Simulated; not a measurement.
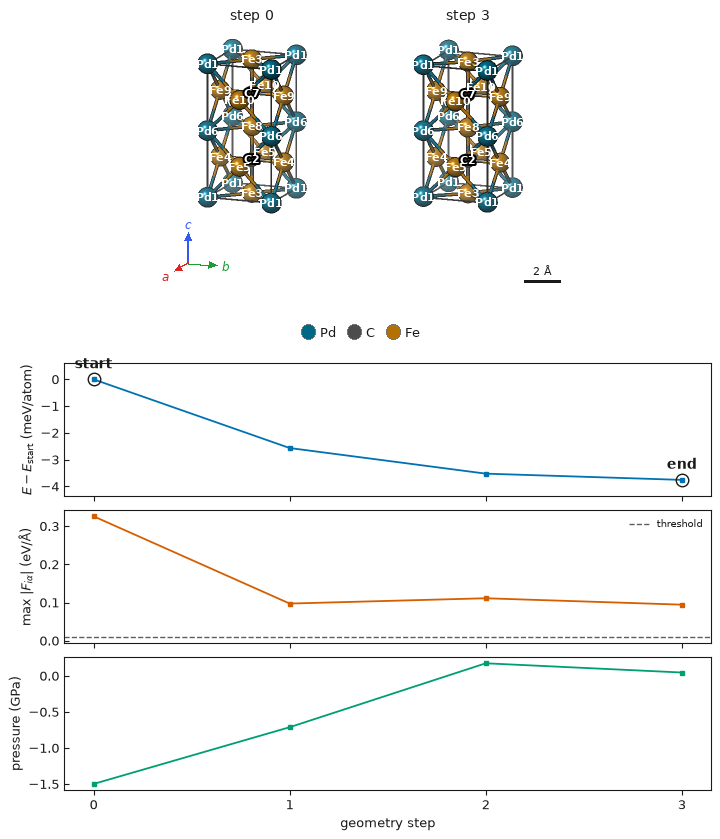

First and last geometry of a relaxation of solid Fe₃PdC (built on the antiperovskite type), with the history of the run. Style: ball-and-stick. Shown: the cell of the calculation, slightly off an axis.

Case: antiferromagnetic, doubled cell, propagation vector (0, 0, 1/2).

Theory: DFT PBE, scalar-relativistic, plane waves, PAW. Settings: plane-wave cutoff 420 eV; k-point mesh 10 × 10 × 5; occupations gaussian; smearing width 0.1 eV; collinear spin; cell and atoms relaxed; force threshold 0.01 eV/Å; at most 60 steps.

Read the history and describe the run.

Answer. The run was cut off at its time limit before the relaxation converged, so the last structure is only a point on the way. The largest moves relative to the cell, 0.045 Å, are those of Pd1 and Pd6. Pd1 goes along +c. By element the largest moves are Pd 0.045 Å, Fe 0.029 Å, C 0.028 Å. The drawn cell changes as follows: a = b 3.855 → 3.861 Å (+0.1 %), c 7.711 → 7.612 Å (−1.3 %); the volume changes by −1.0 %. Among the contacts that change: Pd1–Fe4 2.726 → 2.683 Å, C2–Fe3 1.928 → 1.904 Å, Fe4–Pd6 2.726 → 2.739 Å, Pd1–Fe3 2.726 → 2.731 Å. Among the angles between lasting bonds that change: Pd1–Fe3–Pd1 180.0° → 176.9°, Pd1–Fe4–Pd1 90.0° → 92.0°. The space group (tolerance 0.01 Å) goes from Pm-3m (No. 221) to P4mm (No. 99). After 3 geometry steps the energy has fallen by 3.8 meV per atom. The largest force component goes from 0.33 to 0.095 eV/Å. Pressure: −1.50 GPa at the start and 0.05 GPa at the end. The run took 11 min on 1 thread of Arm Neoverse V1, with other jobs on the host, peak memory 0.96 GiB.
